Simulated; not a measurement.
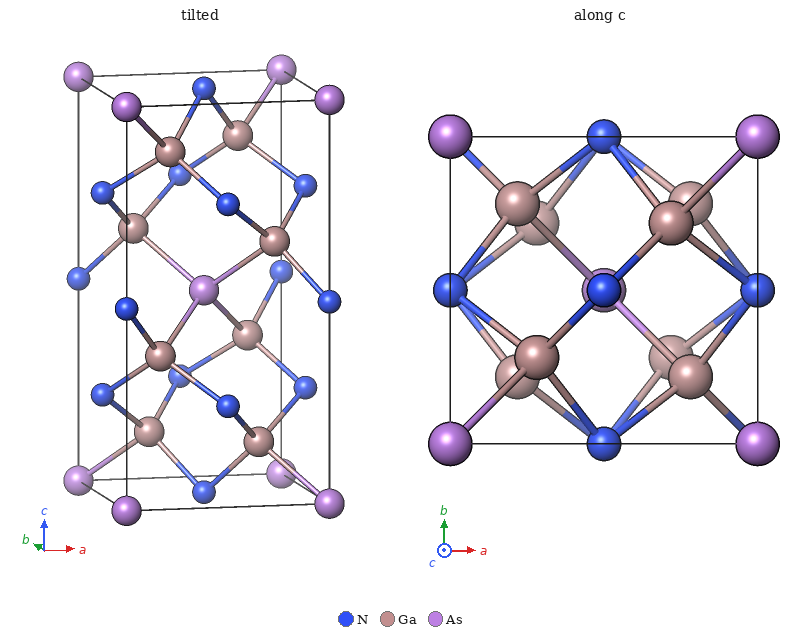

We look at a ball-and-stick model of the crystal slightly off an axis and along the c axis. The frame is the conventional unit cell; atoms at its boundary are shown with their periodic copies.

Ga4AsN3, space group I-42m (No. 121), a = 4.819 Å, b = 4.819 Å, c = 9.438 Å, α = 90.00°, β = 90.00°, γ = 90.00°. Starting structure: a structure type filled with these elements by a generator (whether the compound takes this form wasn't checked). Earlier steps of the study, as a rule a relaxation of our own, may have changed the cell and positions, so they can lie some per cent off the listed ones. The program was used for an electronic-structure calculation on it.

This one geometry was computed with an electronic-structure code (DFT, plane waves, PAW) at five levels of theory: PBE0, r2SCAN, PBE with spin-orbit coupling, HSE06 and PBE. It was relaxed beforehand with r2SCAN.

Which level gives the highest pressure at this volume, and what does that say about its equilibrium volume?

Highest: PBE with spin-orbit coupling (4.9 GPa) and PBE (4.9 GPa), which points to the largest equilibrium volume. Lowest, with the smallest volume: PBE0 (-0.1 GPa), r2SCAN (0.0 GPa) and HSE06 (0.1 GPa). Levels within 0.5 GPa of each other can't be told apart.

How does the band gap change with the level of theory?

PBE with spin-orbit coupling: a gap of 0.28 eV, direct; PBE: a gap of 0.32 eV, direct; r2SCAN: a gap of 0.68 eV, direct; HSE06: a gap of 1.25 eV, direct; PBE0: a gap of 1.90 eV, direct.

Collect the results in a table.

| level | cutoff (eV) | k-mesh of the run's cell | gap (eV) | pressure (GPa) |
| --- | --- | --- | --- | --- |
| PBE0 | 420 | 4×4×4 | 1.90 | -0.1 |
| r2SCAN | 500 | 8×8×8 | 0.68 | 0.0 |
| PBE with spin-orbit coupling | 420 | 8×8×8 | 0.28 | 4.9 |
| HSE06 | 420 | 4×4×4 | 1.25 | 0.1 |
| PBE | 420 | 8×8×8 | 0.32 | 4.9 |

Gaps are taken on the k-mesh, the band path or extra points of each run.

Timing: 5 timed runs behind this (inputs of 8 atoms) needed 21 s to 2.2 min of wall time each (median 1.9 min), on 4 threads of Arm Neoverse V1. Among them: PBE band structure, 21 s; r2SCAN single point, 24 s; PBE0 single point, 2.1 min; HSE06 single point, 2.2 min. Launch command: `dft run input.yaml --threads 4 --pin off --max-ram 6451MiB --backend cpu --events-out ev --progress --plain --runs-dir out`. This isn't a like-for-like benchmark. The hosts were shared, and the program was a development build.
